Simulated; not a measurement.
Mt: atomic calculation

- system: the neutral meitnerium atom in the configuration [Rn] 5f14 6d7 7s2 (open shells shared over both j by 2j + 1).
- method: Dirac Kohn-Sham, PBE, spin-unpolarised, spherical densities, point nucleus (the in-house radial solver)

**Summary**

| quantity | value |
| --- | --- |
| outcome | converged |
| total energy | −44067.7474 hartree |
| kinetic energy | 62243.5269 hartree |
| electron–nucleus energy | −121485.4778 hartree |
| Hartree energy | 15841.4483 hartree |
| exchange–correlation energy | −667.244746 hartree |
| radius at density 0.001 e/bohr³ | 4.55 bohr |
| SCF iterations | 15 |
| hardware | 1 thread of Arm Neoverse N1, 69 GiB of memory available, shared host |

**Input file**
```
Z 109
configuration [Rn] 5f14 6d7 7s2
relativity Dirac
functional pbe,pbe
spin unpolarised
j_filling average
nucleus point
c 137.035999084
max_iterations 68
```

Energies in input and log are in hartree, lengths in bohr.

Launched within a batch (the task file carries these settings):
```bash
python <driver script> task.json out
```

**Log**
```
1s1/2   1   2.0000       -6575.78207596
2s1/2   1   2.0000       -1318.40309043
2p1/2   1   2.0000       -1275.83159031
2p3/2   1   4.0000        -932.68659757
3s1/2   1   2.0000        -350.05174436
3p1/2   1   2.0000        -331.18214928
3p3/2   1   4.0000        -248.69056139
3d3/2   1   4.0000        -221.84100174
3d5/2   1   6.0000        -207.34075204
4s1/2   1   2.0000         -98.18684282
4p1/2   1   2.0000         -89.38387400
4p3/2   1   4.0000         -66.14744397
4d3/2   1   4.0000         -53.20366511
4d5/2   1   6.0000         -49.36428489
4f5/2   1   6.0000         -32.34694524
4f7/2   1   8.0000         -31.23091664
5s1/2   1   2.0000         -24.57902567
5p1/2   1   2.0000         -20.78683196
5p3/2   1   4.0000         -14.29887473
5d3/2   1   4.0000          -8.98923620
5d5/2   1   6.0000          -8.06228520
5f5/2   1   6.0000          -1.90695695
5f7/2   1   8.0000          -1.72660689
6s1/2   1   2.0000          -4.12099765
6p1/2   1   2.0000          -2.84027887
6p3/2   1   4.0000          -1.60486183
6d3/2   1   2.8000          -0.26747718
6d5/2   1   4.2000          -0.18656242
7s1/2   1   2.0000          -0.30257587
Etot -44067.747355978034
Ekin 62243.52685345325
Encl -121485.47776090004
Eh 15841.448297079103
Exc -667.2447456103384
err 1.211266713288812e-09
it 15
```

**Orbitals**

```csv
orbital,occupation,energy (eV),⟨r⟩ (bohr),outer maximum (bohr)
1s,2,−178936.1,0.01026,0.00560
2s,2,−35875.6,0.04220,0.0363
2p1/2,2,−34717.1,0.03314,0.0242
2p3/2,4,−25379.7,0.04605,0.0357
3s,2,−9525.4,0.1116,0.104
3p1/2,2,−9011.9,0.1037,0.0954
3p3/2,4,−6767.2,0.1268,0.118
3d3/2,4,−6036.6,0.1082,0.0892
3d5/2,6,−5642.0,0.1145,0.0948
4s,2,−2671.8,0.2399,0.231
4p1/2,2,−2432.3,0.2362,0.226
4p3/2,4,−1800.0,0.2786,0.267
4d3/2,4,−1447.7,0.2704,0.253
4d5/2,6,−1343.3,0.2818,0.264
4f5/2,6,−880.205,0.2616,0.217
4f7/2,8,−849.837,0.2669,0.221
5s,2,−668.829,0.4778,0.463
5p1/2,2,−565.639,0.4882,0.469
5p3/2,4,−389.092,0.5732,0.548
5d3/2,4,−244.610,0.6110,0.569
5d5/2,6,−219.386,0.6373,0.592
6s,2,−112.138,0.9987,0.931
6p1/2,2,−77.288,1.080,0.988
5f5/2,6,−51.891,0.7682,0.649
5f7/2,8,−46.983,0.7877,0.663
6p3/2,4,−43.671,1.329,1.19
7s,2,−8.234,2.681,2.27
6d3/2,2.8,−7.278,1.889,1.49
6d5/2,4.2,−5.077,2.075,1.59
```

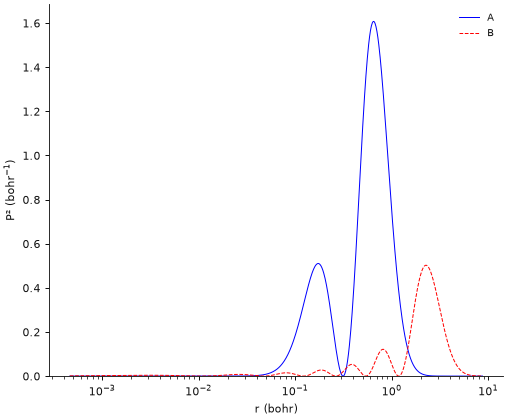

**Figure 1.** The radial probability densities P² (large components) of 7s and 5f5/2. A is 5f5/2; B is 7s. 5f5/2: outer maximum at 0.649 bohr, ⟨r⟩ = 0.768 bohr, 1 node, eigenvalue −51.9 eV; 7s: outer maximum at 2.27 bohr, ⟨r⟩ = 2.68 bohr, 6 nodes, eigenvalue −8.23 eV.

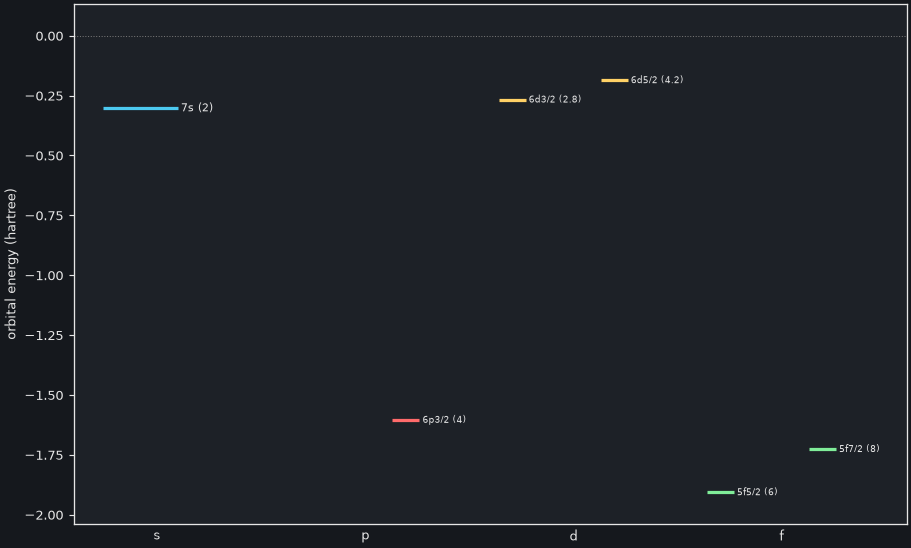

**Figure 2.** The outer levels are drawn (occupations in brackets, the lower j at the left of each column). The highest occupied level is 6d5/2 at −0.187 hartree. From the top down the occupied levels run 6d5/2 (−0.187 hartree), 6d3/2 (−0.267 hartree), 7s (−0.303 hartree), 6p3/2 (−1.60 hartree), 5f7/2 (−1.73 hartree), 5f5/2 (−1.91 hartree). Spin-orbit splittings: 6d 0.0809 hartree, 5f 0.180 hartree.

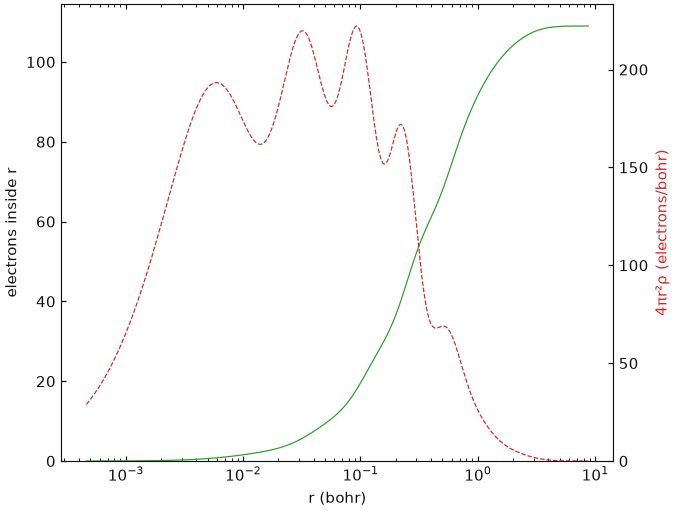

**Figure 3.** The number of electrons inside radius r (solid) and the radial density 4πr²ρ (dashed). The count levels off at 109 electrons. Half of them lie within 0.321 bohr, 90 % within 1.33 bohr and 99 % within 3.23 bohr. The radial density has minima at 0.0140, 0.0566, 0.160 and 0.439 bohr, where the count stands at 2.2, 10.6, 30.3 and 63.7; these part the shells that the density resolves.

Run time: the run behind this took 0.31 s on one thread of Arm Neoverse N1. The machine was shared with other jobs, which can slow a run.
